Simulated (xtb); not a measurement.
# C4H3S (SMILES [H]/[C]=C\C=C=S): levels of theory compared

Wanted: a comparison of 3 runs (GFN2-xTB, GFN0-xTB, GFN1-xTB) of C4H3S. 

Program for the calculation: xtb 6.7.1 later snapshot.

6 further runs of the same task are left out: 1 that didn't finish, 5 set aside as unsound or not needed.

## 1. The molecule

C4H3S has 8 atoms, charge 0, and is taken as a doublet. SMILES: `[H]/[C]=C\C=C=S`. Geometry: relaxed at GFN2-xTB. This is one conformer, not always the lowest.

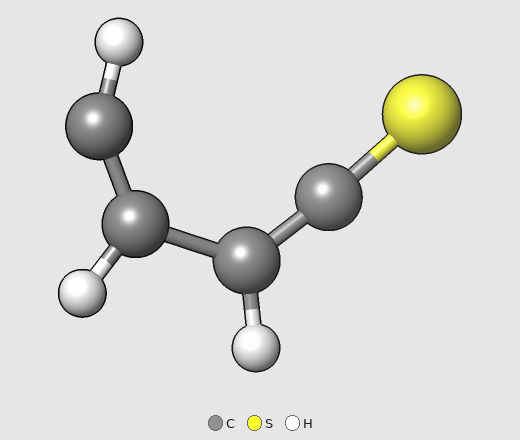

The structure, seen from a chosen angle (carbon grey, sulfur yellow, hydrogen white).

## 2. Energy and forces at GFN2-xTB (run 1)

Contents of .CHRG:

```
0
```

Contents of .UHF:

```
1
```

Contents of start.xyz:

```xyz
8

C     -0.037140     0.471780     1.633150
C      0.338360    -0.460830     0.827410
C      0.187860    -0.534380    -0.653700
C     -0.361080     0.370280    -1.407970
S     -1.040350     1.511710    -2.225090
H     -0.512520     1.417600     1.707890
H      0.837920    -1.342120     1.212190
H      0.586960    -1.434050    -1.093880
```

The run is started by

```sh
$ xtb start.xyz --grad --json > run.log 2> xtb.err
```

Output:

```text
* xtb version 6.7.1
[...]
          :  # basis functions                  29          :
[...]
          :  # electrons                        25          :
[...]
          :  Hamiltonian                  GFN2-xTB          :
[...]
          :  net charge                          0          :
          :  unpaired electrons                  1          :
[...]
   *** convergence criteria satisfied after 12 iterations ***
[...]
         ::                     SUMMARY                     ::
         :::::::::::::::::::::::::::::::::::::::::::::::::::::
         :: total energy             -13.149180566221 Eh    ::
         :: gradient norm              0.000688316425 Eh/a0 ::
         :: HOMO-LUMO gap              1.344013088514 eV    ::
         ::.................................................::
         :: SCC energy               -13.389958667805 Eh    ::
         :: -> isotropic ES            0.002990111518 Eh    ::
         :: -> anisotropic ES         -0.000374278234 Eh    ::
         :: -> anisotropic XC          0.012005905474 Eh    ::
         :: -> dispersion             -0.005033910974 Eh    ::
         :: repulsion energy           0.240778101583 Eh    ::
         :: add. restraining           0.000000000000 Eh    ::
         :: total charge              -0.000000000000 e     ::
         :::::::::::::::::::::::::::::::::::::::::::::::::::::
[...]
        13        1.0000           -0.3408304              -9.2745 (HOMO)
        14                         -0.2914389              -7.9305 (LUMO)
[...]
     #   Z          covCN         q      C6AA      α(0)
     1   6          1.911    -0.095    33.724     9.379
     2   6          2.888    -0.008    28.224     8.710
     3   6          2.900    -0.069    29.728     8.940
     4   6          1.962     0.066    29.393     8.755
     5  16          0.989    -0.129   144.522    20.333
     6   1          0.927     0.074     2.044     2.236
     7   1          0.925     0.078     2.001     2.212
     8   1          0.926     0.084     1.943     2.180
[...]
molecular dipole:
                 x           y           z       tot (Debye)
 q only:        0.329      -0.555       0.388
   full:        0.364      -0.631       0.357       2.060
molecular quadrupole (traceless):
[...]
          | TOTAL ENERGY              -13.149180566221 Eh   |
          | GRADIENT NORM               0.000688316425 Eh/α |
          | HOMO-LUMO GAP               1.344013088514 eV   |
           -------------------------------------------------
[...]
```

Standard error:

```text
normal termination of xtb
```

Wall time 0.022 s (1 thread of Arm Neoverse V2, shared host).

## 3. Energy and forces at GFN0-xTB (run 2)

Contents of coord:

```
$coord
     -0.070184428269      0.891534991076      3.086206220433  c
      0.639407731528     -0.870842490011      1.563578292777  c
      0.355003949772     -1.009831846478     -1.235313967668  c
     -0.682342309080      0.699727789426     -2.660677691689  c
     -1.965976573754      2.856717879858     -4.204810702644  s
     -0.968522433393      2.678875754269      3.227444350987  h
      1.583439314346     -2.536239226383      2.290707111010  h
      1.109193646110     -2.709961749020     -2.067133613206  h
$end
```

The run is started by

```sh
$ xtb --gfn 0 -u 1 --grad -- coord > coord.out
```

Output:

```text
* xtb version 6.7.1
[...]
          :  # basis functions                  32          :
[...]
          :  # electrons                        25          :
[...]
 Zeroth order Hamiltonian       ...        0 min,  0.000 sec ( 17.872%)
[...]
         ::                     SUMMARY                     ::
         :::::::::::::::::::::::::::::::::::::::::::::::::::::
         :: total energy             -13.206922763280 Eh    ::
         :: gradient norm              0.040177796674 Eh/a0 ::
         :: HOMO-LUMO gap              1.906440820778 eV    ::
         ::.................................................::
         :: H0 energy                -13.429823165635 Eh    ::
         :: repulsion energy           0.239329257801 Eh    ::
         :: electrostat energy        -0.014205758558 Eh    ::
         :: -> Gsolv                   0.000000000000 Eh    ::
         ::    -> Gsasa                0.000000000000 Eh    ::
         ::    -> Gshift               0.000000000000 Eh    ::
         :: dispersion energy         -0.002223096888 Eh    ::
         :: short-range corr.          0.000000000000 Eh    ::
         :: add. restraining           0.000000000000 Eh    ::
         :: total charge              -0.000000000000 e     ::
         :::::::::::::::::::::::::::::::::::::::::::::::::::::
[...]
        13        1.0002           -0.3706768             -10.0866 (HOMO)
        14                         -0.3006164              -8.1802 (LUMO)
[...]
     #   Z          covCN         q      C6AA      α(0)
     1   6          1.911    -0.288    40.569    10.275
     2   6          2.888     0.036    28.674     8.751
     3   6          2.900    -0.088    31.825     9.220
     4   6          1.962    -0.026    32.303     9.168
     5  16          0.989    -0.053   141.115    20.096
     6   1          0.927     0.204     1.080     1.625
     7   1          0.925     0.101     1.771     2.081
     8   1          0.926     0.113     1.672     2.022
[...]
          | TOTAL ENERGY              -13.206922763280 Eh   |
          | GRADIENT NORM               0.040177796674 Eh/α |
          | HOMO-LUMO GAP               1.906440820778 eV   |
           -------------------------------------------------
[...]
```

Standard error:

```text
normal termination of xtb
```

Run time: 0.022 s. Hardware: 1 thread of Arm Neoverse V2, shared host.

## 4. Energy and gradient at GFN1-xTB (run 3)

Contents of geom.xyz:

```xyz
8
start
C     -0.037140     0.471780     1.633150
C      0.338360    -0.460830     0.827410
C      0.187860    -0.534380    -0.653700
C     -0.361080     0.370280    -1.407970
S     -1.040350     1.511710    -2.225090
H     -0.512520     1.417600     1.707890
H      0.837920    -1.342120     1.212190
H      0.586960    -1.434050    -1.093880
```

The run is started by

```sh
$ xtb geom.xyz --gfn 1 -u 1 --json --grad > xtb.out
```

Output:

```text
* xtb version 6.7.1
[...]
          :  # basis functions                  32          :
[...]
          :  # electrons                        25          :
[...]
          :  Hamiltonian                  GFN1-xTB          :
[...]
          :  net charge                          0          :
          :  unpaired electrons                  1          :
[...]
   *** convergence criteria satisfied after 12 iterations ***
[...]
         ::                     SUMMARY                     ::
         :::::::::::::::::::::::::::::::::::::::::::::::::::::
         :: total energy             -13.566822827889 Eh    ::
         :: gradient norm              0.020204100828 Eh/a0 ::
         :: HOMO-LUMO gap              1.620375225823 eV    ::
         ::.................................................::
         :: SCC energy               -13.798379736195 Eh    ::
         :: -> electrostatic           0.004227545680 Eh    ::
         :: repulsion energy           0.234543226998 Eh    ::
         :: dispersion energy         -0.002986318692 Eh    ::
         :: halogen bond corr.         0.000000000000 Eh    ::
         :: add. restraining           0.000000000000 Eh    ::
         :: total charge               0.000000000000 e     ::
         :::::::::::::::::::::::::::::::::::::::::::::::::::::
[...]
        13        1.0000           -0.3647339              -9.9249 (HOMO)
        14                         -0.3051862              -8.3045 (LUMO)
[...]
     #   Z sym  total        # sym  WBO       # sym  WBO       # sym  WBO
 ---------------------------------------------------------------------------
     1   6      3.362 --     2      2.029     6      0.988     4      0.113
                             5      0.100
     2   6      3.988 --     1      2.029     3      0.963     7      0.931
     3   6      3.946 --     4      1.764     2      0.963     8      0.926
                             5      0.207
     4   6      3.933 --     5      2.011     3      1.764     1      0.113
     5  16      2.410 --     4      2.011     3      0.207     1      0.100
     6   1      1.002 --     1      0.988
     7   1      1.012 --     2      0.931
     8   1      1.002 --     3      0.926
 ---------------------------------------------------------------------------
[...]
          | TOTAL ENERGY              -13.566822827889 Eh   |
          | GRADIENT NORM               0.020204100828 Eh/α |
          | HOMO-LUMO GAP               1.620375225823 eV   |
           -------------------------------------------------
[...]
```

Standard error:

```text
normal termination of xtb
```

It took 0.022 s on 1 thread of Arm Neoverse V2, shared host.

## 5. Overview of the runs

```
run     level  energy (Eh)  dipole moment (D)  HOMO energy (eV)  LUMO energy (eV)  wall time
  1  GFN2-xTB   -13.149181               2.06             -9.27             -7.93    0.022 s
  2  GFN0-xTB   -13.206923               1.43            -10.09             -8.18    0.022 s
  3  GFN1-xTB   -13.566823               0.98             -9.92             -8.30    0.022 s
```

## 6. What came out

```
                          quantity         value
               run 3: total energy  -13.56682 Eh
              run 3: dipole moment        0.98 D
run 3: HOMO energy (partly filled)      -9.92 eV
                run 3: LUMO energy      -8.30 eV
          run 3: dispersion energy  -7.84 kJ/mol
   run 3: largest force on an atom    0.739 eV/Å
```

What this shows: The dipole moment (its size) runs from 0.98 D (GFN1-xTB) to 2.06 D (GFN2-xTB). Force-field and semi-empirical energies have zeros of their own, so their totals don't compare. All runs together took 0.066 s, the longest 0.022 s.
